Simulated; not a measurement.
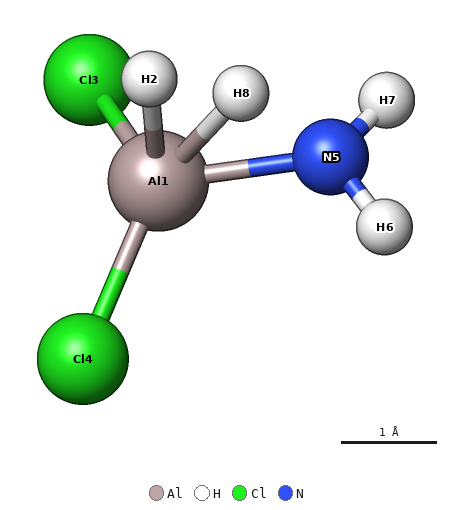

Fig. 1: The structure as given in the input (ball-and-stick view, seen at a tilt; atoms are numbered from 1 in the order of the input). Sticks mark near contacts. Bond lengths as drawn: Al–Cl 2.10 Å, Al–H 1.79 to 1.80 Å, Al–N 1.87 Å and H–N 1.02 Å.

**Run report: AlNH$_{4}$Cl$_{2}$, molecular dynamics (part 1 of 3)**

System: AlNH$_{4}$Cl$_{2}$.
Method: RKS PBE0/def2-SVP.

It belongs to a series of runs on one base structure; here: dynamics from the highest image of the converged band. Figures and captions count atoms from 1; the log counts them from 0 in places.

Input file:
```yaml
crystal:
  periodic: [false, false, false]
  atoms:
    - { symbol: Al, position_ang: [0.057283, -0.415877, -0.049116] }
    - { symbol: H, position_ang: [-0.155995, 0.064493, 1.669191] }
    - { symbol: Cl, position_ang: [1.921559, 0.300884, -0.704126] }
    - { symbol: Cl, position_ang: [-1.710715, 0.048218, -1.085919] }
    - { symbol: "N", position_ang: [0.086361, -2.081984, 0.803433] }
    - { symbol: H, position_ang: [-0.69858, -2.728982, 0.745173] }
    - { symbol: H, position_ang: [0.952414, -2.607172, 0.914454] }
    - { symbol: H, position_ang: [-0.084327, -0.92568, 1.659609] }
basis:
  gaussian: { orbitals: def2-SVP }
hamiltonian:
  xc: pbe0
md:
  timestep: 0.5
  n_steps: 200
  ensemble: nve
  temperature: 100.0
  initial_velocities: maxwell_boltzmann
  seed: 5347
```

Hardware: 2 threads of Intel Xeon (Sapphire Rapids), 32 GiB of memory available, shared host.

Launched with:
```bash
dft run input.yaml --threads 2 --pin off --max-ram 3072MiB --backend cpu --events-out ev --progress --plain --runs-dir out
```

The program's output:
```
Engine: dft, x86_64-unknown-linux-gnu
Functional definition: PBE0
  parameter a = 0.25
  parameter kappa = 0.804
  parameter beta = 0.06672455060314922
  exchange = (1 - a)*pbe_x(kappa = kappa, mu = beta*pi^2/3) + a*exact_x
  correlation = pbe_c(beta = beta)
892 factors; integrals over basis functions are off by at most 3.2e-4 eV
mean field evaluation 1: about -33171.9388 eV, gradient 4.9e1 eV
mean field evaluation 2: about -33164.5474 eV, gradient 7.3e1 eV
mean field evaluation 4: about -33176.8412 eV, gradient 2.1e0 eV
mean field evaluation 8: about -33176.8654 eV, gradient 9.3e-2 eV
mean field -33176.86545231 eV, -1219.2273172853 hartree, gradient 5.1e-5 eV, S^2 0.000000; 0 other end points of the search recorded, 0 dependent functions left out
the calculation of the forces begins
reference -33176.86547914 eV, -1219.2273182714 hartree; 29, 29 occupied and 59, 59 virtual orbitals, 892 factors
md step     0: t =     0.00 fs  T =   100.0 K  F+E_penalty+E_count = -33176.86545231 eV  E_kin = 0.077556 eV  conserved = -33176.78789631 eV  (24 SCF iters)
these checks for a lower state are left out or cut short: starts, cluster_reference, orbital_swaps, neighbouring_geometries, increment
892 factors; integrals over basis functions are off by at most 3.2e-4 eV
mean field evaluation 16: about -33176.8508 eV, gradient 3.3e-1 eV
mean field -33176.86483196 eV, -1219.2272944878 hartree, gradient 7.8e-6 eV, S^2 0.000000; 0 other end points of the search recorded, 0 dependent functions left out
the calculation of the forces begins
reference -33176.86485881 eV, -1219.2272954744 hartree; 29, 29 occupied and 59, 59 virtual orbitals, 892 factors
md step     1: t =     0.50 fs  T =    99.2 K  F+E_penalty+E_count = -33176.86483196 eV  E_kin = 0.076941 eV  conserved = -33176.78789130 eV  (23 SCF iters)
[... from here on the SCF iterations and repeated set-up lines of each step are left out, up to the last step ...]
md step     2: t =     1.00 fs  T =    96.8 K  F+E_penalty+E_count = -33176.86296731 eV  E_kin = 0.075090 eV  conserved = -33176.78787736 eV  (23 SCF iters)
md step     3: t =     1.50 fs  T =    93.1 K  F+E_penalty+E_count = -33176.86007801 eV  E_kin = 0.072220 eV  conserved = -33176.78785830 eV  (23 SCF iters)
md step     4: t =     2.00 fs  T =    88.5 K  F+E_penalty+E_count = -33176.85646479 eV  E_kin = 0.068626 eV  conserved = -33176.78783874 eV  (23 SCF iters)
md step     5: t =     2.50 fs  T =    83.3 K  F+E_penalty+E_count = -33176.85243762 eV  E_kin = 0.064615 eV  conserved = -33176.78782223 eV  (23 SCF iters)
md step     6: t =     3.00 fs  T =    77.9 K  F+E_penalty+E_count = -33176.84826012 eV  E_kin = 0.060450 eV  conserved = -33176.78780990 eV  (23 SCF iters)
md step     7: t =     3.50 fs  T =    72.6 K  F+E_penalty+E_count = -33176.84412969 eV  E_kin = 0.056329 eV  conserved = -33176.78780089 eV  (23 SCF iters)
md step     8: t =     4.00 fs  T =    67.6 K  F+E_penalty+E_count = -33176.84019331 eV  E_kin = 0.052401 eV  conserved = -33176.78779266 eV  (23 SCF iters)
md step     9: t =     4.50 fs  T =    62.9 K  F+E_penalty+E_count = -33176.83658496 eV  E_kin = 0.048802 eV  conserved = -33176.78778310 eV  (23 SCF iters)
md step    10: t =     5.00 fs  T =    58.9 K  F+E_penalty+E_count = -33176.83345903 eV  E_kin = 0.045688 eV  conserved = -33176.78777145 eV  (23 SCF iters)
md step    11: t =     5.50 fs  T =    55.8 K  F+E_penalty+E_count = -33176.83100054 eV  E_kin = 0.043241 eV  conserved = -33176.78775917 eV  (23 SCF iters)
md step    12: t =     6.00 fs  T =    53.7 K  F+E_penalty+E_count = -33176.82940296 eV  E_kin = 0.041654 eV  conserved = -33176.78774922 eV  (23 SCF iters)
md step    13: t =     6.50 fs  T =    53.0 K  F+E_penalty+E_count = -33176.82882250 eV  E_kin = 0.041078 eV  conserved = -33176.78774478 eV  (23 SCF iters)
md step    14: t =     7.00 fs  T =    53.6 K  F+E_penalty+E_count = -33176.82932822 eV  E_kin = 0.041580 eV  conserved = -33176.78774784 eV  (23 SCF iters)
md step    15: t =     7.50 fs  T =    55.6 K  F+E_penalty+E_count = -33176.83087155 eV  E_kin = 0.043113 eV  conserved = -33176.78775806 eV  (23 SCF iters)
md step    16: t =     8.00 fs  T =    58.7 K  F+E_penalty+E_count = -33176.83329187 eV  E_kin = 0.045519 eV  conserved = -33176.78777262 eV  (23 SCF iters)
md step    17: t =     8.50 fs  T =    62.6 K  F+E_penalty+E_count = -33176.83636063 eV  E_kin = 0.048573 eV  conserved = -33176.78778716 eV  (23 SCF iters)
md step    18: t =     9.00 fs  T =    67.1 K  F+E_penalty+E_count = -33176.83984990 eV  E_kin = 0.052053 eV  conserved = -33176.78779722 eV  (23 SCF iters)
md step    19: t =     9.50 fs  T =    71.9 K  F+E_penalty+E_count = -33176.84360050 eV  E_kin = 0.055800 eV  conserved = -33176.78780034 eV  (23 SCF iters)
md step    20: t =    10.00 fs  T =    77.1 K  F+E_penalty+E_count = -33176.84756289 eV  E_kin = 0.059766 eV  conserved = -33176.78779670 eV  (26 SCF iters)
md step    21: t =    10.50 fs  T =    82.5 K  F+E_penalty+E_count = -33176.85179597 eV  E_kin = 0.064007 eV  conserved = -33176.78778890 eV  (25 SCF iters)
md step    22: t =    11.00 fs  T =    88.5 K  F+E_penalty+E_count = -33176.85642661 eV  E_kin = 0.068646 eV  conserved = -33176.78778093 eV  (23 SCF iters)
md step    23: t =    11.50 fs  T =    95.2 K  F+E_penalty+E_count = -33176.86158886 eV  E_kin = 0.073813 eV  conserved = -33176.78777623 eV  (23 SCF iters)
md step    24: t =    12.00 fs  T =   102.6 K  F+E_penalty+E_count = -33176.86737147 eV  E_kin = 0.079595 eV  conserved = -33176.78777624 eV  (23 SCF iters)
md step    25: t =    12.50 fs  T =   110.9 K  F+E_penalty+E_count = -33176.87379711 eV  E_kin = 0.086017 eV  conserved = -33176.78777975 eV  (23 SCF iters)
md step    26: t =    13.00 fs  T =   120.0 K  F+E_penalty+E_count = -33176.88084155 eV  E_kin = 0.093058 eV  conserved = -33176.78778370 eV  (23 SCF iters)
md step    27: t =    13.50 fs  T =   129.8 K  F+E_penalty+E_count = -33176.88848193 eV  E_kin = 0.100697 eV  conserved = -33176.78778451 eV  (23 SCF iters)
md step    28: t =    14.00 fs  T =   140.5 K  F+E_penalty+E_count = -33176.89675099 eV  E_kin = 0.108971 eV  conserved = -33176.78778009 eV  (23 SCF iters)
md step    29: t =    14.50 fs  T =   152.1 K  F+E_penalty+E_count = -33176.90577007 eV  E_kin = 0.118000 eV  conserved = -33176.78777023 eV  (23 SCF iters)
md step    30: t =    15.00 fs  T =   165.0 K  F+E_penalty+E_count = -33176.91574573 eV  E_kin = 0.127988 eV  conserved = -33176.78775772 eV  (23 SCF iters)
md step    31: t =    15.50 fs  T =   179.5 K  F+E_penalty+E_count = -33176.92692356 eV  E_kin = 0.139176 eV  conserved = -33176.78774716 eV  (23 SCF iters)
md step    32: t =    16.00 fs  T =   195.7 K  F+E_penalty+E_count = -33176.93951306 eV  E_kin = 0.151770 eV  conserved = -33176.78774343 eV  (23 SCF iters)
md step    33: t =    16.50 fs  T =   213.9 K  F+E_penalty+E_count = -33176.95360655 eV  E_kin = 0.165856 eV  conserved = -33176.78775027 eV  (23 SCF iters)
md step    34: t =    17.00 fs  T =   233.8 K  F+E_penalty+E_count = -33176.96911985 eV  E_kin = 0.181351 eV  conserved = -33176.78776846 eV  (23 SCF iters)
md step    35: t =    17.50 fs  T =   255.3 K  F+E_penalty+E_count = -33176.98578062 eV  E_kin = 0.197985 eV  conserved = -33176.78779516 eV  (23 SCF iters)
md step    36: t =    18.00 fs  T =   277.7 K  F+E_penalty+E_count = -33177.00317485 eV  E_kin = 0.215351 eV  conserved = -33176.78782434 eV  (23 SCF iters)
md step    37: t =    18.50 fs  T =   300.4 K  F+E_penalty+E_count = -33177.02084061 eV  E_kin = 0.232991 eV  conserved = -33176.78784912 eV  (23 SCF iters)
md step    38: t =    19.00 fs  T =   323.0 K  F+E_penalty+E_count = -33177.03837526 eV  E_kin = 0.250510 eV  conserved = -33176.78786504 eV  (23 SCF iters)
md step    39: t =    19.50 fs  T =   345.1 K  F+E_penalty+E_count = -33177.05551144 eV  E_kin = 0.267640 eV  conserved = -33176.78787117 eV  (23 SCF iters)
md step    40: t =    20.00 fs  T =   366.5 K  F+E_penalty+E_count = -33177.07213378 eV  E_kin = 0.284263 eV  conserved = -33176.78787062 eV  (23 SCF iters)
md step    41: t =    20.50 fs  T =   387.3 K  F+E_penalty+E_count = -33177.08823170 eV  E_kin = 0.300363 eV  conserved = -33176.78786891 eV  (23 SCF iters)
md step    42: t =    21.00 fs  T =   407.4 K  F+E_penalty+E_count = -33177.10381509 eV  E_kin = 0.315944 eV  conserved = -33176.78787136 eV  (23 SCF iters)
md step    43: t =    21.50 fs  T =   426.7 K  F+E_penalty+E_count = -33177.11883436 eV  E_kin = 0.330954 eV  conserved = -33176.78788059 eV  (26 SCF iters)
md step    44: t =    22.00 fs  T =   445.2 K  F+E_penalty+E_count = -33177.13314250 eV  E_kin = 0.345247 eV  conserved = -33176.78789501 eV  (23 SCF iters)
md step    45: t =    22.50 fs  T =   462.4 K  F+E_penalty+E_count = -33177.14651891 eV  E_kin = 0.358609 eV  conserved = -33176.78790955 eV  (23 SCF iters)
md step    46: t =    23.00 fs  T =   478.1 K  F+E_penalty+E_count = -33177.15874946 eV  E_kin = 0.370833 eV  conserved = -33176.78791694 eV  (23 SCF iters)
md step    47: t =    23.50 fs  T =   492.3 K  F+E_penalty+E_count = -33177.16973622 eV  E_kin = 0.381825 eV  conserved = -33176.78791117 eV  (23 SCF iters)
md step    48: t =    24.00 fs  T =   505.1 K  F+E_penalty+E_count = -33177.17958737 eV  E_kin = 0.391697 eV  conserved = -33176.78789079 eV  (23 SCF iters)
md step    49: t =    24.50 fs  T =   516.8 K  F+E_penalty+E_count = -33177.18863270 eV  E_kin = 0.400771 eV  conserved = -33176.78786155 eV  (23 SCF iters)
md step    50: t =    25.00 fs  T =   528.0 K  F+E_penalty+E_count = -33177.19732826 eV  E_kin = 0.409493 eV  conserved = -33176.78783519 eV  (23 SCF iters)
md step    51: t =    25.50 fs  T =   539.3 K  F+E_penalty+E_count = -33177.20607166 eV  E_kin = 0.418247 eV  conserved = -33176.78782426 eV  (23 SCF iters)
md step    52: t =    26.00 fs  T =   550.8 K  F+E_penalty+E_count = -33177.21501583 eV  E_kin = 0.427182 eV  conserved = -33176.78783353 eV  (23 SCF iters)
md step    53: t =    26.50 fs  T =   562.4 K  F+E_penalty+E_count = -33177.22399957 eV  E_kin = 0.436143 eV  conserved = -33176.78785650 eV  (23 SCF iters)
md step    54: t =    27.00 fs  T =   573.5 K  F+E_penalty+E_count = -33177.23265129 eV  E_kin = 0.444773 eV  conserved = -33176.78787870 eV  (23 SCF iters)
md step    55: t =    27.50 fs  T =   583.7 K  F+E_penalty+E_count = -33177.24061262 eV  E_kin = 0.452726 eV  conserved = -33176.78788661 eV  (23 SCF iters)
md step    56: t =    28.00 fs  T =   593.0 K  F+E_penalty+E_count = -33177.24774552 eV  E_kin = 0.459870 eV  conserved = -33176.78787595 eV  (23 SCF iters)
md step    57: t =    28.50 fs  T =   601.3 K  F+E_penalty+E_count = -33177.25419865 eV  E_kin = 0.466345 eV  conserved = -33176.78785398 eV  (24 SCF iters)
md step    58: t =    29.00 fs  T =   609.2 K  F+E_penalty+E_count = -33177.26029892 eV  E_kin = 0.472465 eV  conserved = -33176.78783423 eV  (23 SCF iters)
md step    59: t =    29.50 fs  T =   617.0 K  F+E_penalty+E_count = -33177.26633818 eV  E_kin = 0.478509 eV  conserved = -33176.78782965 eV  (23 SCF iters)
md step    60: t =    30.00 fs  T =   624.7 K  F+E_penalty+E_count = -33177.27237201 eV  E_kin = 0.484527 eV  conserved = -33176.78784532 eV  (23 SCF iters)
md step    61: t =    30.50 fs  T =   632.1 K  F+E_penalty+E_count = -33177.27813984 eV  E_kin = 0.490264 eV  conserved = -33176.78787584 eV  (24 SCF iters)
md step    62: t =    31.00 fs  T =   638.6 K  F+E_penalty+E_count = -33177.28315150 eV  E_kin = 0.495245 eV  conserved = -33176.78790693 eV  (23 SCF iters)
md step    63: t =    31.50 fs  T =   643.4 K  F+E_penalty+E_count = -33177.28690800 eV  E_kin = 0.498985 eV  conserved = -33176.78792258 eV  (23 SCF iters)
md step    64: t =    32.00 fs  T =   646.3 K  F+E_penalty+E_count = -33177.28914880 eV  E_kin = 0.501235 eV  conserved = -33176.78791363 eV  (23 SCF iters)
md step    65: t =    32.50 fs  T =   647.4 K  F+E_penalty+E_count = -33177.28999115 eV  E_kin = 0.502107 eV  conserved = -33176.78788402 eV  (23 SCF iters)
md step    66: t =    33.00 fs  T =   647.3 K  F+E_penalty+E_count = -33177.28986878 eV  E_kin = 0.502019 eV  conserved = -33176.78784954 eV  (26 SCF iters)
md step    67: t =    33.50 fs  T =   646.6 K  F+E_penalty+E_count = -33177.28929244 eV  E_kin = 0.501464 eV  conserved = -33176.78782822 eV  (23 SCF iters)
md step    68: t =    34.00 fs  T =   645.7 K  F+E_penalty+E_count = -33177.28857783 eV  E_kin = 0.500749 eV  conserved = -33176.78782860 eV  (23 SCF iters)
md step    69: t =    34.50 fs  T =   644.5 K  F+E_penalty+E_count = -33177.28771914 eV  E_kin = 0.499875 eV  conserved = -33176.78784397 eV  (23 SCF iters)
md step    70: t =    35.00 fs  T =   642.9 K  F+E_penalty+E_count = -33177.28648801 eV  E_kin = 0.498630 eV  conserved = -33176.78785808 eV  (23 SCF iters)
md step    71: t =    35.50 fs  T =   640.6 K  F+E_penalty+E_count = -33177.28467647 eV  E_kin = 0.496820 eV  conserved = -33176.78785693 eV  (24 SCF iters)
md step    72: t =    36.00 fs  T =   637.6 K  F+E_penalty+E_count = -33177.28231246 eV  E_kin = 0.494476 eV  conserved = -33176.78783659 eV  (23 SCF iters)
md step    73: t =    36.50 fs  T =   634.3 K  F+E_penalty+E_count = -33177.27971868 eV  E_kin = 0.491914 eV  conserved = -33176.78780475 eV  (23 SCF iters)
md step    74: t =    37.00 fs  T =   631.3 K  F+E_penalty+E_count = -33177.27739345 eV  E_kin = 0.489618 eV  conserved = -33176.78777540 eV  (23 SCF iters)
md step    75: t =    37.50 fs  T =   629.3 K  F+E_penalty+E_count = -33177.27579317 eV  E_kin = 0.488032 eV  conserved = -33176.78776120 eV  (23 SCF iters)
md step    76: t =    38.00 fs  T =   628.4 K  F+E_penalty+E_count = -33177.27513494 eV  E_kin = 0.487368 eV  conserved = -33176.78776726 eV  (23 SCF iters)
md step    77: t =    38.50 fs  T =   628.6 K  F+E_penalty+E_count = -33177.27531890 eV  E_kin = 0.487531 eV  conserved = -33176.78778835 eV  (23 SCF iters)
md step    78: t =    39.00 fs  T =   629.5 K  F+E_penalty+E_count = -33177.27601104 eV  E_kin = 0.488199 eV  conserved = -33176.78781158 eV  (23 SCF iters)
md step    79: t =    39.50 fs  T =   630.5 K  F+E_penalty+E_count = -33177.27684480 eV  E_kin = 0.489021 eV  conserved = -33176.78782339 eV  (23 SCF iters)
md step    80: t =    40.00 fs  T =   631.6 K  F+E_penalty+E_count = -33177.27762836 eV  E_kin = 0.489810 eV  conserved = -33176.78781878 eV  (23 SCF iters)
md step    81: t =    40.50 fs  T =   632.6 K  F+E_penalty+E_count = -33177.27842490 eV  E_kin = 0.490621 eV  conserved = -33176.78780439 eV  (23 SCF iters)
md step    82: t =    41.00 fs  T =   633.9 K  F+E_penalty+E_count = -33177.27945114 eV  E_kin = 0.491657 eV  conserved = -33176.78779419 eV  (23 SCF iters)
md step    83: t =    41.50 fs  T =   635.8 K  F+E_penalty+E_count = -33177.28086717 eV  E_kin = 0.493069 eV  conserved = -33176.78779862 eV  (23 SCF iters)
md step    84: t =    42.00 fs  T =   638.0 K  F+E_penalty+E_count = -33177.28262058 eV  E_kin = 0.494804 eV  conserved = -33176.78781641 eV  (23 SCF iters)
md step    85: t =    42.50 fs  T =   640.3 K  F+E_penalty+E_count = -33177.28446441 eV  E_kin = 0.496628 eV  conserved = -33176.78783625 eV  (23 SCF iters)
md step    86: t =    43.00 fs  T =   642.5 K  F+E_penalty+E_count = -33177.28612397 eV  E_kin = 0.498278 eV  conserved = -33176.78784618 eV  (23 SCF iters)
md step    87: t =    43.50 fs  T =   644.2 K  F+E_penalty+E_count = -33177.28747464 eV  E_kin = 0.499633 eV  conserved = -33176.78784185 eV  (23 SCF iters)
md step    88: t =    44.00 fs  T =   645.7 K  F+E_penalty+E_count = -33177.28860578 eV  E_kin = 0.500777 eV  conserved = -33176.78782855 eV  (23 SCF iters)
```
